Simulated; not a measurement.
**GaH₂BrCl₂: a changed input and its effect**

System: GaH₂BrCl₂.
Method of the first run: RKS B3LYP-D4/6-31G.

The geometry comes from this level: PBE0-D4/def2-TZVP. Text and figures count atoms from 1; the logs count them from 0 in places.

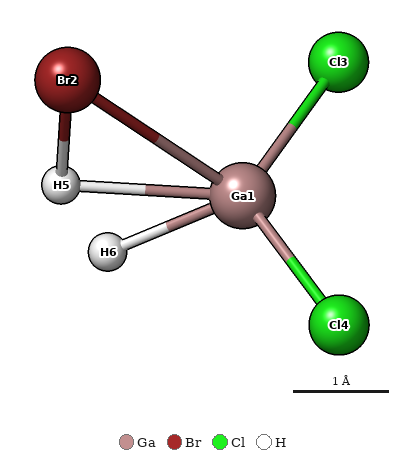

Figure 1. The structure (ball-and-stick view, seen at a tilt; atoms are numbered from 1 in the order of the input). Sticks mark near contacts.

**The input, the first run**
```yaml
crystal:
  periodic: [false, false, false]
  atoms:
    - {symbol: Ga, position_ang: [0.160752, -0.514643, 0.149933]}
    - {symbol: Br, position_ang: [0.496495, 1.920858, -0.660076]}
    - {symbol: Cl, position_ang: [0.633256, -1.848523, -1.430262]}
    - {symbol: Cl, position_ang: [0.957247, -0.717257, 2.105452]}
    - {symbol: H, position_ang: [-0.852892, 1.062161, -0.261694]}
    - {symbol: H, position_ang: [-1.394859, 0.097405, 0.096646]}
basis:
  gaussian: {orbitals: 6-31G}
hamiltonian: {xc: {name: B3LYP}, dispersion: d4}
```

Command:
```bash
dft run in.yaml --threads 8 --pin off --events-out ev --progress --plain --max-ram 19148MiB
```

Hardware: 8 threads of Arm Neoverse V2, 23 GiB of memory available, shared host.

**Output (the first run)**
```
Functional definition: B3LYP
  parameter a0 = 0.2
  parameter ax = 0.72
  parameter ac = 0.81
  exchange = (1 - a0 - ax)*slater_x + ax*b88_x + a0*exact_x
  correlation = (1 - ac)*vwn_rpa_c + ac*lyp_c
862 factors; integrals over basis functions are off by at most 6.0e-4 eV
mean field evaluation 1: about -147484.0045 eV, gradient 2.6e1 eV
mean field evaluation 2: about -147482.6240 eV, gradient 3.8e1 eV
mean field evaluation 4: about -147485.7067 eV, gradient 3.0e-1 eV
mean field evaluation 8: about -147485.7240 eV, gradient 7.4e-3 eV
mean field -147485.72403998 eV, -5420.0003890551 hartree, gradient 2.3e-5 eV, S^2 0.000000; 0 other end points of the search recorded, 0 dependent functions left out
reference -147485.72431158 eV, -5420.0003990361 hartree; 51, 51 occupied and 37, 37 virtual orbitals, 862 factors
Total energy: -147486.06626590 eV, -5420.0129656256 hartree
```

For the second run the input was changed thus:
```diff
-    - {symbol: Ga, position_ang: [0.160752, -0.514643, 0.149933]}
-    - {symbol: Br, position_ang: [0.496495, 1.920858, -0.660076]}
-    - {symbol: Cl, position_ang: [0.633256, -1.848523, -1.430262]}
-    - {symbol: Cl, position_ang: [0.957247, -0.717257, 2.105452]}
-    - {symbol: H, position_ang: [-0.852892, 1.062161, -0.261694]}
-    - {symbol: H, position_ang: [-1.394859, 0.097405, 0.096646]}
+    - {symbol: Ga, position_ang: [-0.083901, -0.850814, 0.279911]}
+    - {symbol: Br, position_ang: [0.544726, 1.817110, -0.631305]}
+    - {symbol: Cl, position_ang: [0.821175, -1.873636, -1.372316]}
+    - {symbol: Cl, position_ang: [1.134089, -0.781041, 2.042527]}
+    - {symbol: H, position_ang: [-0.808703, 2.260402, -0.649129]}
+    - {symbol: H, position_ang: [-1.607386, -0.572019, 0.330311]}
```

Predict how the results change.

With the same method and basis, the second run lies 19.2 kcal/mol lower.

**Output (the second run)**
```
Functional definition: B3LYP
  parameter a0 = 0.2
  parameter ax = 0.72
  parameter ac = 0.81
  exchange = (1 - a0 - ax)*slater_x + ax*b88_x + a0*exact_x
  correlation = (1 - ac)*vwn_rpa_c + ac*lyp_c
864 factors; integrals over basis functions are off by at most 6.2e-4 eV
mean field evaluation 1: about -147484.8598 eV, gradient 2.6e1 eV
mean field evaluation 2: about -147483.9955 eV, gradient 3.4e1 eV
mean field evaluation 4: about -147486.5535 eV, gradient 3.3e-1 eV
mean field evaluation 8: about -147486.5710 eV, gradient 1.7e-2 eV
mean field -147486.57102555 eV, -5420.0315152006 hartree, gradient 2.6e-5 eV, S^2 0.000000; 0 other end points of the search recorded, 0 dependent functions left out
reference -147486.57130704 eV, -5420.0315255450 hartree; 51, 51 occupied and 37, 37 virtual orbitals, 864 factors
Total energy: -147486.90035979 eV, -5420.0436180106 hartree
```

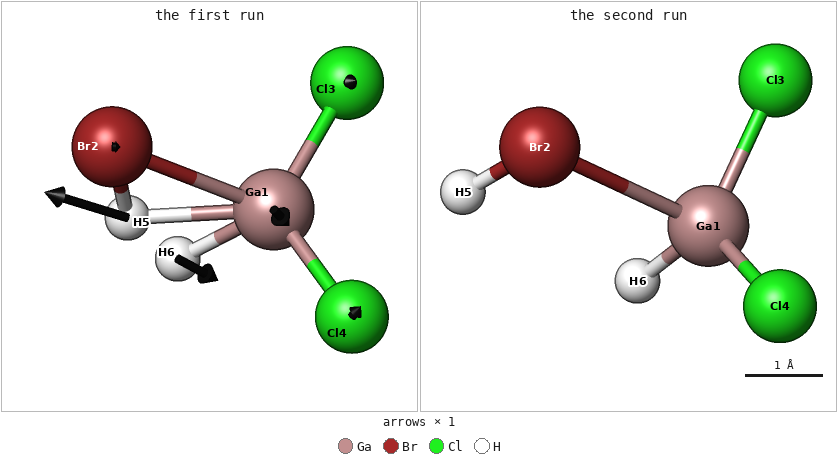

Figure 2. The two input geometries at one scale (ball-and-stick view, seen at a tilt). The black arrows on the first give the shifts of the atoms after the best rigid fit, at true length. The largest move after the best rigid fit is that of H5, 1.26 Å. By element the largest moves are H 1.26 Å, Ga 0.43 Å, Cl 0.20 Å, Br 0.11 Å. Among the contacts that change: Ga1–H5 1.919 → 3.327 Å, Ga1–Br2 2.589 → 2.888 Å, Br2–H5 1.648 → 1.424 Å, Ga1–H6 1.673 → 1.550 Å.

**The two runs side by side**

```csv
quantity,the first run,the second run
outcome,converged,converged
total energy (hartree),−5420.012966,−5420.043618
basis functions,84,84
wall time (shared host),0.7 s,0.7 s
```
